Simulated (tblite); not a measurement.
## C5H8GeN2S: geometry relaxation (part 1 of 4)

C5H8GeN2S, SMILES C=Cc1cc([S][GeH3])n[nH]1, computed with GFN2-xTB geometry optimisation, gas phase (tblite 0.8.0).

It belongs to a series of runs on one base structure; here: Si replaced by Ge.

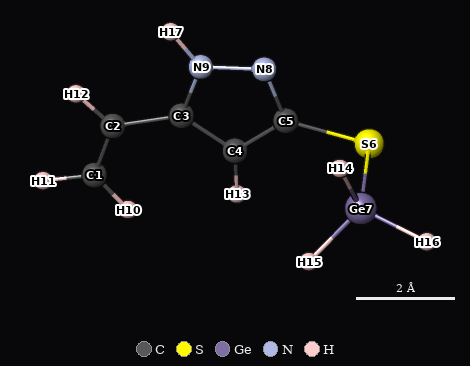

**Figure 1.** The input geometry (ball-and-stick view, seen at a tilt; atoms are numbered from 1 in the order of the input). Sticks mark near contacts.

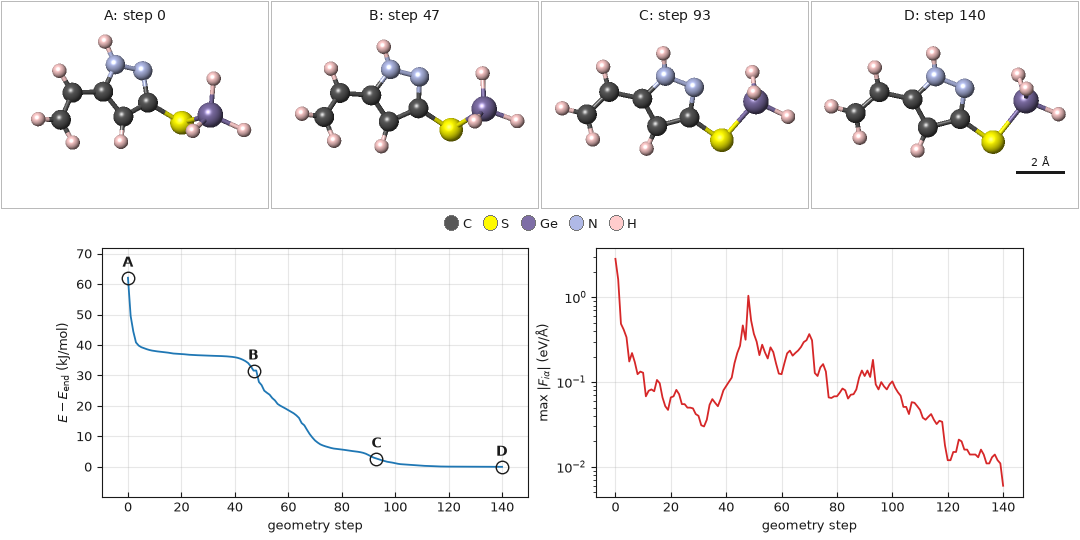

**Figure 2.** Frames of the relaxation (ball-and-stick view, seen at a tilt) above the curves, on which the letters mark them (steps are counted from 0).

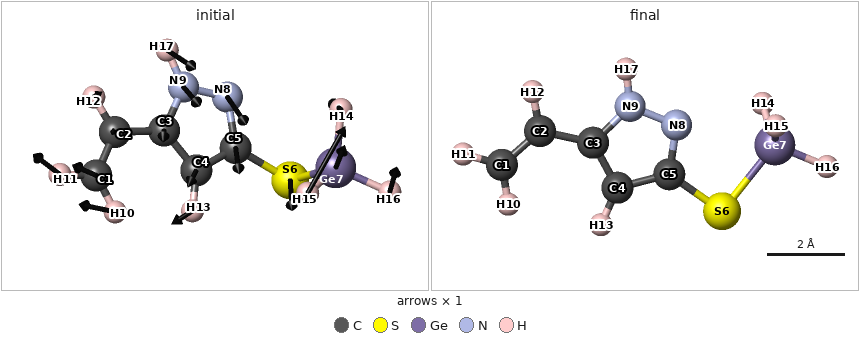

**Figure 3.** Before (left) and after (right) the relaxation, at one scale (ball-and-stick view, seen at a tilt). The black arrows give the displacements, at true length. The atom that moves furthest after the best rigid fit is H15 (2.04 Å). By element the largest moves are H 2.04 Å, N 1.55 Å, S 1.36 Å, C 1.10 Å, Ge 0.83 Å. Among the contacts that change: Ge7–H14 1.547 → 1.494 Å, C5–S6 1.786 → 1.736 Å, N9–H17 1.052 → 1.008 Å, Ge7–H16 1.549 → 1.507 Å. Among the angles that change: S6–Ge7–H16 110.1° → 104.2°, S6–C5–N8 123.5° → 118.5°, C4–C5–S6 126.1° → 130.4°. The energy falls by 62.1 kJ/mol in 140 geometry steps. Largest force component: 2.8 eV/Å at the start, 0.006 eV/Å at the end. (Atoms are counted from 1 in the order of the input.)

The input and output of the run follow.

## Input
```
{"job": {"kind": "relax", "xc": "GFN2-xTB", "basis": "xTB"}, "charge": 0, "multiplicity": 1}
C     -3.015100    -0.621700     0.837800
C     -2.446700     0.471500     0.322700
C     -1.063900     0.461200    -0.213700
C     -0.198000    -0.595900    -0.312000
C      0.927700    -0.061100    -0.879300
S      2.427900    -0.945800    -1.274100
Ge     3.319500    -0.493000     0.713000
N      0.747900     1.254300    -1.134600
N     -0.472000     1.555700    -0.726500
H     -2.522200    -1.575100     0.879400
H     -4.034500    -0.558000     1.226500
H     -3.001500     1.393100     0.325000
H     -0.348700    -1.626500     0.020800
H      3.430600     1.038900     0.894500
H      2.406900    -1.073100     1.829700
H      4.726900    -1.129900     0.822400
H     -0.891800     2.517400    -0.795100
```

The first line tells a small driver script what to run in tblite; the rest is the geometry in Å.

Command:
```bash
OMP_NUM_THREADS=1 python <driver script> task.json out
```

## What the program printed
```
step      E/eV     max force
  0    -701.25037    2.995
  1    -701.38030    1.651
  2    -701.43330    0.573
  3    -701.47050    0.474
  4    -701.48104    0.355
  5    -701.48664    0.181
  6    -701.49007    0.222
  7    -701.49330    0.174
  8    -701.49608    0.131
  9    -701.49815    0.137
 10    -701.49966    0.133
 11    -701.50093    0.076
 12    -701.50209    0.086
 13    -701.50305    0.085
 14    -701.50397    0.100
 15    -701.50518    0.124
 16    -701.50675    0.118
 17    -701.50812    0.089
 18    -701.50890    0.063
 19    -701.50935    0.055
 20    -701.50985    0.067
 21    -701.51061    0.075
 22    -701.51156    0.091
 23    -701.51240    0.086
 24    -701.51299    0.058
 25    -701.51344    0.061
 26    -701.51387    0.056
 27    -701.51428    0.052
 28    -701.51472    0.055
 29    -701.51515    0.057
 30    -701.51551    0.054
 31    -701.51576    0.037
 32    -701.51598    0.042
 33    -701.51621    0.039
 34    -701.51650    0.061
 35    -701.51686    0.070
 36    -701.51730    0.059
 37    -701.51785    0.057
 38    -701.51858    0.069
 39    -701.51956    0.102
 40    -701.52085    0.118
 41    -701.52270    0.108
 42    -701.52553    0.118
 43    -701.52939    0.186
 44    -701.53426    0.230
 45    -701.54076    0.318
 46    -701.55227    0.503
 47    -701.56626    0.445
 48    -701.56595    1.106
 49    -701.60490    0.552
 50    -701.61553    0.423
 51    -701.63452    0.405
 52    -701.64172    0.213
 53    -701.64811    0.311
 54    -701.65965    0.228
 55    -701.66768    0.206
 56    -701.67966    0.318
 57    -701.68566    0.273
 58    -701.69051    0.216
 59    -701.69554    0.171
 60    -701.70090    0.168
 61    -701.70629    0.183
 62    -701.71144    0.267
 63    -701.71841    0.285
 64    -701.72725    0.234
 65    -701.74472    0.301
 66    -701.75242    0.266
 67    -701.76778    0.319
 68    -701.78214    0.330
 69    -701.79381    0.337
 70    -701.80396    0.411
 71    -701.81118    0.326
 72    -701.81726    0.150
 73    -701.82111    0.135
 74    -701.82418    0.174
 75    -701.82678    0.172
 76    -701.82946    0.134
 77    -701.83144    0.084
 78    -701.83273    0.072
 79    -701.83366    0.073
 80    -701.83467    0.073
 81    -701.83598    0.081
 82    -701.83745    0.113
 83    -701.83882    0.103
 84    -701.84002    0.072
 85    -701.84114    0.076
 86    -701.84235    0.085
 87    -701.84386    0.096
 88    -701.84597    0.136
 89    -701.84906    0.160
 90    -701.85342    0.155
 91    -701.85827    0.179
 92    -701.86244    0.162
 93    -701.86543    0.236
 94    -701.86819    0.122
 95    -701.87130    0.125
 96    -701.87396    0.132
 97    -701.87639    0.095
 98    -701.87774    0.086
 99    -701.87941    0.102
100    -701.88136    0.106
101    -701.88322    0.094
102    -701.88456    0.078
103    -701.88521    0.073
104    -701.88607    0.057
105    -701.88673    0.056
106    -701.88734    0.056
107    -701.88792    0.062
108    -701.88865    0.066
109    -701.88932    0.059
110    -701.88994    0.048
111    -701.89031    0.038
112    -701.89058    0.044
113    -701.89084    0.055
114    -701.89134    0.047
115    -701.89183    0.038
116    -701.89218    0.036
117    -701.89247    0.040
118    -701.89269    0.037
119    -701.89281    0.025
120    -701.89287    0.014
121    -701.89290    0.014
122    -701.89294    0.016
123    -701.89299    0.017
124    -701.89306    0.022
125    -701.89313    0.020
126    -701.89317    0.016
127    -701.89320    0.016
128    -701.89324    0.014
129    -701.89328    0.015
130    -701.89332    0.020
131    -701.89337    0.019
132    -701.89342    0.021
133    -701.89346    0.018
134    -701.89348    0.011
135    -701.89350    0.012
136    -701.89352    0.015
137    -701.89355    0.016
138    -701.89358    0.013
139    -701.89362    0.012
140    -701.89364    0.007
```

## Trajectory as extended XYZ (Å, eV, eV/Å), 48 of the 141 frames kept, from step=0 to step=140
```
17
Properties=species:S:1:pos:R:3:forces:R:3 step=0 energy=-701.25037
C    -3.0151   -0.6217    0.8378   -0.4510   0.5860  -0.0190
C    -2.4467    0.4715    0.3227    0.9250  -0.7340  -0.0390
C    -1.0639    0.4612   -0.2137   -2.8400   0.3780   0.8720
C    -0.1980   -0.5959   -0.3120   -0.4310  -1.3800   0.6680
C     0.9277   -0.0611   -0.8793    0.8850   1.3270  -0.7760
S     2.4279   -0.9458   -1.2741   -0.1870   0.4170   0.3530
Ge    3.3195   -0.4930    0.7130    0.1230   0.0690   0.1040
N     0.7479    1.2543   -1.1346    1.1000  -0.4030  -0.2610
N    -0.4720    1.5557   -0.7265   -0.3960   0.4300   0.0790
H    -2.5222   -1.5751    0.8794   -0.0360   0.0210   0.0110
H    -4.0345   -0.5580    1.2265    0.4910  -0.1820  -0.1450
H    -3.0015    1.3931    0.3250    0.1360   0.2360  -0.1520
H    -0.3487   -1.6265    0.0208    0.1050   0.6970  -0.2860
H     3.4306    1.0389    0.8945   -0.0580  -0.5320  -0.0050
H     2.4069   -1.0731    1.8297    0.3290   0.2400  -0.3530
H     4.7269   -1.1299    0.8224   -0.5360   0.2150  -0.0590
H    -0.8918    2.5174   -0.7951    0.8420  -1.3860   0.0070
17
Properties=species:S:1:pos:R:3:forces:R:3 step=3 energy=-701.47050
C    -3.0244   -0.6160    0.8378   -0.1300  -0.0180   0.0510
C    -2.4463    0.4642    0.3310    0.1730   0.0150  -0.0550
C    -1.1063    0.4550   -0.2028   -0.2300   0.0570   0.0640
C    -0.2116   -0.5899   -0.3006    0.2270  -0.4150   0.0330
C     0.9317   -0.0351   -0.8907    0.0460  -0.0130   0.0410
S     2.4228   -0.9243   -1.2570   -0.0250   0.2000   0.1290
Ge    3.3239   -0.4893    0.7181   -0.0490   0.0240  -0.0230
N     0.7646    1.2576   -1.1383   -0.1050  -0.1060   0.0980
N    -0.4723    1.5355   -0.7202   -0.0240   0.1080  -0.0190
H    -2.5289   -1.5675    0.8801    0.0020  -0.0450   0.0040
H    -4.0232   -0.5652    1.2241   -0.1300  -0.0790   0.0770
H    -2.9872    1.3960    0.3165    0.0380   0.2020  -0.0790
H    -0.3447   -1.6119    0.0118    0.0720   0.2090  -0.1220
H     3.4276    1.0109    0.8949   -0.0170  -0.1820   0.0420
H     2.4253   -1.0596    1.8106    0.1630   0.1280  -0.1400
H     4.6982   -1.1186    0.8186   -0.2200   0.0730  -0.0540
H    -0.8562    2.4702   -0.7976    0.2100  -0.1580  -0.0470
17
Properties=species:S:1:pos:R:3:forces:R:3 step=6 energy=-701.49007
C    -3.0322   -0.6151    0.8400   -0.0330   0.0690   0.0020
C    -2.4465    0.4655    0.3328   -0.0800  -0.0380   0.0190
C    -1.1107    0.4485   -0.2014    0.0510  -0.0850   0.0180
C    -0.2054   -0.5955   -0.2990   -0.0300   0.0740  -0.0140
C     0.9328   -0.0357   -0.8863    0.0010  -0.0320   0.0740
S     2.4232   -0.9064   -1.2471    0.1060   0.0110  -0.1010
Ge    3.3206   -0.4866    0.7162   -0.0280   0.0280  -0.0520
N     0.7602    1.2539   -1.1322    0.0460  -0.0230   0.0220
N    -0.4733    1.5267   -0.7177   -0.0240   0.0050   0.0040
H    -2.5318   -1.5674    0.8806   -0.0440   0.0350   0.0010
H    -4.0321   -0.5724    1.2300   -0.0490  -0.0350   0.0330
H    -2.9784    1.4083    0.3086    0.0780   0.0270  -0.0400
H    -0.3391   -1.6066    0.0043    0.0280  -0.2200   0.0170
H     3.4260    0.9945    0.8991    0.0040   0.0610   0.0640
H     2.4398   -1.0478    1.7983   -0.0050   0.0200   0.0410
H     4.6775   -1.1120    0.8130   -0.0160  -0.0190  -0.0540
H    -0.8374    2.4602   -0.8029   -0.0050   0.1240  -0.0330
17
Properties=species:S:1:pos:R:3:forces:R:3 step=9 energy=-701.49815
C    -3.0429   -0.6104    0.8436   -0.0210   0.0200  -0.0030
C    -2.4510    0.4650    0.3324    0.0080  -0.0110  -0.0060
C    -1.1102    0.4404   -0.1985   -0.0310   0.0320  -0.0160
C    -0.2047   -0.6043   -0.2967   -0.0100  -0.0350   0.0320
C     0.9367   -0.0402   -0.8763   -0.0320   0.0090  -0.0250
S     2.4353   -0.8956   -1.2567   -0.0220   0.0270  -0.0740
Ge    3.3153   -0.4810    0.7088    0.0250   0.0370   0.0170
N     0.7612    1.2485   -1.1245    0.0050   0.0160   0.0340
N    -0.4761    1.5257   -0.7164    0.0460  -0.0820   0.0290
H    -2.5394   -1.5623    0.8811   -0.0520   0.0460   0.0080
H    -4.0437   -0.5798    1.2375    0.0140   0.0320  -0.0100
H    -2.9647    1.4184    0.2996    0.0310  -0.0270  -0.0120
H    -0.3316   -1.6253    0.0003    0.0170   0.0250  -0.0280
H     3.4259    0.9963    0.9103    0.0060   0.0780   0.0400
H     2.4452   -1.0399    1.7985   -0.0440  -0.0060   0.0330
H     4.6667   -1.1120    0.8026    0.0380  -0.0280  -0.0450
H    -0.8289    2.4686   -0.8091    0.0210  -0.1330   0.0250
17
Properties=species:S:1:pos:R:3:forces:R:3 step=12 energy=-701.50209
C    -3.0512   -0.6050    0.8448    0.0000   0.0060  -0.0090
C    -2.4526    0.4643    0.3312    0.0280   0.0170  -0.0190
C    -1.1120    0.4344   -0.1979    0.0350  -0.0640   0.0080
C    -0.2049   -0.6100   -0.2932    0.0430  -0.0280  -0.0380
C     0.9360   -0.0437   -0.8739    0.0320  -0.0420  -0.0250
S     2.4391   -0.8850   -1.2690   -0.0140   0.0300   0.0590
Ge    3.3150   -0.4733    0.7064    0.0000   0.0140   0.0030
N     0.7635    1.2458   -1.1162    0.0060  -0.0470   0.0070
N    -0.4733    1.5171   -0.7115   -0.0070   0.0030   0.0360
H    -2.5499   -1.5553    0.8826   -0.0040  -0.0440   0.0110
H    -4.0497   -0.5785    1.2406   -0.0330   0.0790  -0.0050
H    -2.9539    1.4217    0.2930   -0.0360   0.0270   0.0000
H    -0.3257   -1.6338   -0.0051   -0.0110   0.0210  -0.0090
H     3.4268    1.0065    0.9217    0.0090   0.0150   0.0160
H     2.4433   -1.0356    1.8014   -0.0040   0.0140  -0.0360
H     4.6650   -1.1152    0.7906    0.0120   0.0030  -0.0310
H    -0.8226    2.4576   -0.8091   -0.0570  -0.0020   0.0330
17
Properties=species:S:1:pos:R:3:forces:R:3 step=15 energy=-701.50518
C    -3.0573   -0.5997    0.8443   -0.0050  -0.0070   0.0040
C    -2.4507    0.4648    0.3283   -0.0280  -0.0260   0.0220
C    -1.1088    0.4231   -0.1968   -0.0020   0.0230   0.0090
C    -0.2002   -0.6190   -0.2963   -0.0450  -0.0060  -0.0220
C     0.9382   -0.0510   -0.8761   -0.0090   0.0320   0.0120
S     2.4425   -0.8746   -1.2710    0.1060  -0.0560   0.0320
Ge    3.3163   -0.4643    0.7061    0.0310   0.0150   0.0130
N     0.7658    1.2393   -1.1091   -0.0050   0.0490  -0.0250
N    -0.4702    1.5091   -0.7020    0.0030   0.0080   0.0020
H    -2.5607   -1.5546    0.8857   -0.0430   0.0160   0.0110
H    -4.0572   -0.5633    1.2407    0.0250   0.0620  -0.0320
H    -2.9499    1.4258    0.2880    0.0260  -0.0370  -0.0070
H    -0.3231   -1.6398   -0.0102   -0.0140  -0.0980   0.0130
H     3.4291    1.0179    0.9332    0.0130  -0.0420  -0.0020
H     2.4401   -1.0305    1.7983    0.0190   0.0190  -0.0520
H     4.6663   -1.1172    0.7759   -0.0360   0.0410  -0.0110
H    -0.8274    2.4461   -0.8026   -0.0350   0.0090   0.0340
17
Properties=species:S:1:pos:R:3:forces:R:3 step=18 energy=-701.50890
C    -3.0668   -0.5935    0.8443   -0.0110   0.0100   0.0100
C    -2.4489    0.4624    0.3261    0.0230  -0.0280   0.0060
C    -1.1050    0.4096   -0.1940   -0.0160   0.0200  -0.0160
C    -0.1981   -0.6341   -0.3038   -0.0160   0.0010   0.0140
C     0.9416   -0.0578   -0.8780   -0.0120   0.0080   0.0180
S     2.4594   -0.8672   -1.2675   -0.0140  -0.0250  -0.0200
Ge    3.3223   -0.4503    0.7072    0.0170   0.0010  -0.0030
N     0.7679    1.2346   -1.1023   -0.0140   0.0120   0.0130
N    -0.4671    1.5003   -0.6889   -0.0170   0.0020  -0.0320
H    -2.5812   -1.5533    0.8920   -0.0520   0.0090   0.0190
H    -4.0659   -0.5332    1.2368   -0.0120   0.0050  -0.0120
H    -2.9417    1.4270    0.2803    0.0450  -0.0430  -0.0060
H    -0.3215   -1.6579   -0.0168    0.0060   0.0100  -0.0360
H     3.4346    1.0269    0.9483    0.0260  -0.0080  -0.0100
H     2.4388   -1.0208    1.7859    0.0090  -0.0050  -0.0030
H     4.6636   -1.1134    0.7550    0.0170   0.0350   0.0320
H    -0.8390    2.4325   -0.7884    0.0240  -0.0020   0.0270
17
Properties=species:S:1:pos:R:3:forces:R:3 step=21 energy=-701.51061
C    -3.0724   -0.5907    0.8463   -0.0190  -0.0160   0.0080
C    -2.4456    0.4575    0.3263   -0.0140   0.0110  -0.0110
C    -1.1053    0.4062   -0.1954    0.0210  -0.0580  -0.0050
C    -0.1992   -0.6378   -0.3053    0.0510   0.0090  -0.0190
C     0.9416   -0.0588   -0.8759    0.0290  -0.0110  -0.0100
S     2.4624   -0.8686   -1.2681   -0.0680   0.0260   0.0170
Ge    3.3264   -0.4457    0.7063   -0.0220  -0.0160  -0.0310
N     0.7672    1.2344   -1.0984    0.0220  -0.0300   0.0010
N    -0.4690    1.4972   -0.6895   -0.0050  -0.0110   0.0000
H    -2.5969   -1.5529    0.8978   -0.0120  -0.0580   0.0230
H    -4.0717   -0.5212    1.2334   -0.0470   0.0120   0.0100
H    -2.9321    1.4217    0.2767   -0.0210   0.0570  -0.0010
H    -0.3205   -1.6636   -0.0249   -0.0070   0.0190  -0.0240
H     3.4412    1.0285    0.9514    0.0200   0.0230  -0.0140
H     2.4404   -1.0181    1.7804    0.0090  -0.0070   0.0090
H     4.6661   -1.1059    0.7537    0.0530   0.0100   0.0350
H    -0.8397    2.4298   -0.7787    0.0100   0.0400   0.0130
```

Time and hardware: the GFN2-xTB geometry optimisation behind this (17 atoms in its input) took 3.9 s of wall time on one thread of Intel Xeon at 2.5 GHz, with a peak memory of 0.18 GiB. The host was shared with other jobs, which can slow a run.
